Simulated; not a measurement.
## Electronic structure of CH5ClOSi (SMILES C[SiH](O)Cl) in real space

Input file:

```
crystal:
  periodic: [false, false, false]
  atoms:
    - { symbol: C, position_ang: [-0.6502, 0.8728, -0.3866] }
    - { symbol: Si, position_ang: [-0.0064, -0.6402, 0.2975] }
    - { symbol: O, position_ang: [0.36474, -1.74093, -0.84225] }
    - { symbol: Cl, position_ang: [-1.50236, -1.59948, 1.34684] }
    - { symbol: H, position_ang: [-1.5792, 0.7119, -1.0322] }
    - { symbol: H, position_ang: [-1.0008, 1.6222, 0.3956] }
    - { symbol: H, position_ang: [0.0593, 1.4405, -1.0209] }
    - { symbol: H, position_ang: [1.14039, -0.44494, 1.14497] }
    - { symbol: H, position_ang: [-0.32861, -2.35162, -1.14796] }
basis:
  gaussian: { orbitals: cc-pVDZ }
hamiltonian:
  xc: hf
relax:
  f_tol: 0.015
  max_steps: 40
output:
  orbitals: {}
```

Command:

```sh
dft run input.yaml --threads 1 --pin off --max-ram 2048MiB --backend cpu --events-out ev --progress --plain --runs-dir out
```

The fields are those of the relaxed geometry.

These are results of RHF/cc-pVDZ, not measurements.

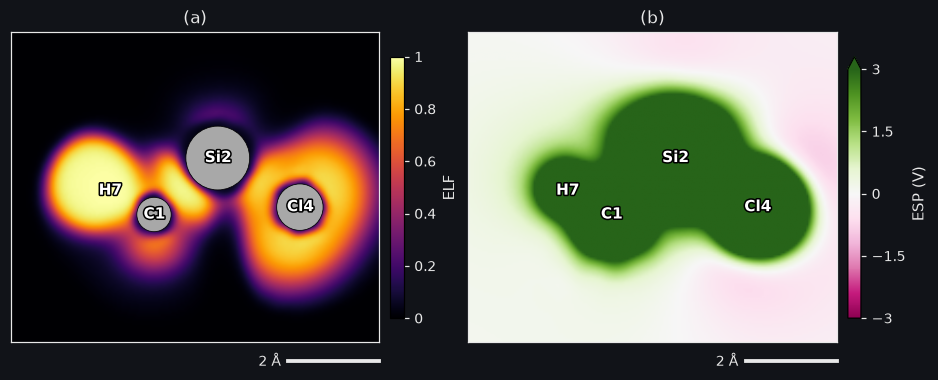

Figure 1. (a) electron localisation function; (b) electrostatic potential on the plane of atoms Si2, C1 and H7. Grey discs cover the atomic cores in the ELF map.

Q: Interpret the plot.

A: Atoms in the plane: C, Si, Cl and H. C–Si (1.87 Å): the ELF peaks at about 1 between the atoms: localised, covalent bonding. Si–Cl (2.10 Å): the ELF peaks at about 0.90 between the atoms, as expected for a shared but strongly polarised pair. C–H (1.09 Å): the ELF climbs to about 1 towards the hydrogen, as it does in any bond to H (an ordinary covalent bond to hydrogen). The ELF also peaks beside Cl4, away from the bonds: lone-pair regions. In this plane, outside the dense part of the molecule, the potential is most negative (−0.8 V) near Cl4.

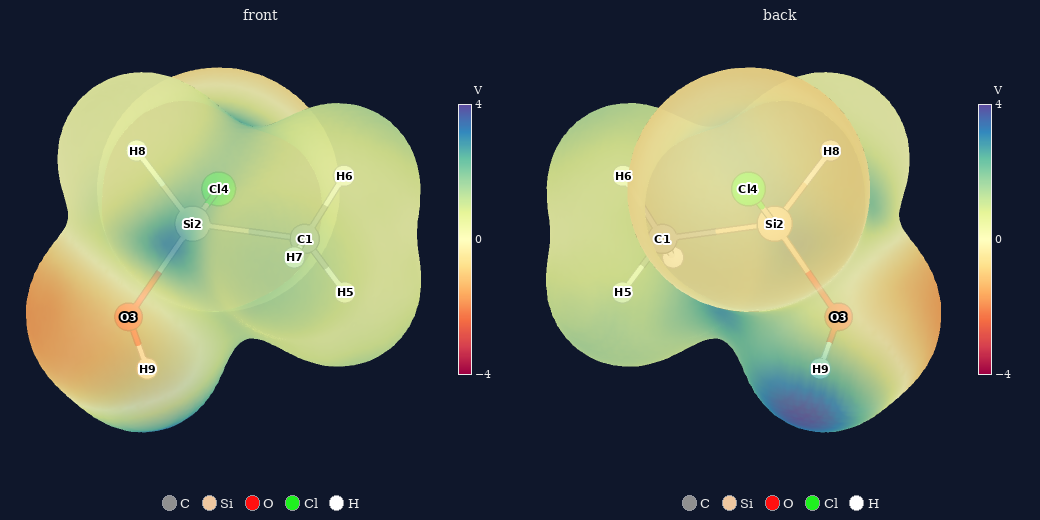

Figure 2. The molecular electrostatic potential painted on the density surface at 0.004 e/bohr³, seen from the front and from behind; red is negative and blue positive.

Q: Describe the electrostatic potential map.

A: The most negative region (about −1.7 V, or −39 kcal/mol for a unit charge) lies over O3, the most positive (about +3.8 V, or +88 kcal/mol for a unit charge) over H9. O3 is a likely acceptor of a hydrogen bond.

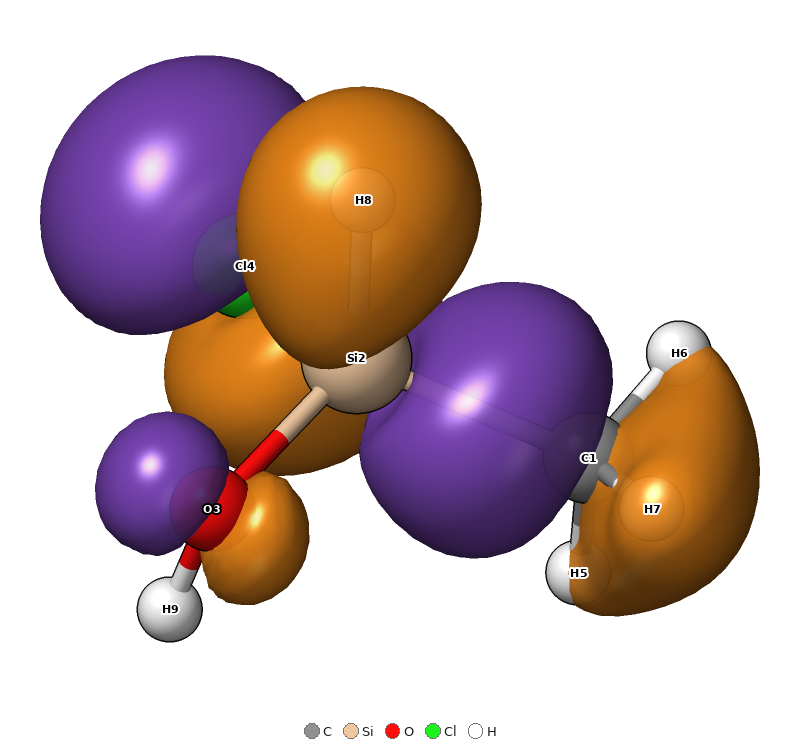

Figure 3. The HOMO at ±0.1 Å⁻³ᐟ² (orange and purple are the two phases), seen at a tilt.

Q: Where does this orbital lie, and at what energy?

A: By Hirshfeld shares it lies mainly on Cl4 (about 50 %), C1 (about 20 %), Si2 (about 15 %) and H8 (about 10 %). Its energy is −11.85 eV.

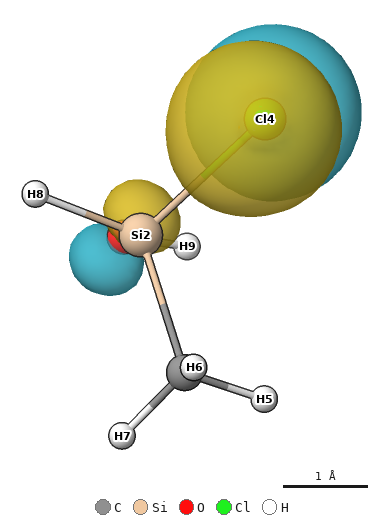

Figure 4. The HOMO−1 at ±0.15 Å⁻³ᐟ² (yellow and cyan are the two phases), seen at an oblique angle.

Q: Where does this orbital lie, and at what energy?

A: By Hirshfeld shares it lies mainly on Cl4 (about 85 %) and O3 (about 5 %); largely a lone pair of Cl4. Its energy is −12.37 eV.

The run behind this (9 atoms in its input) took 36 s on one thread of Arm Neoverse V1, with a peak memory of 0.17 GiB. The host was shared with other jobs. The program was a development build.
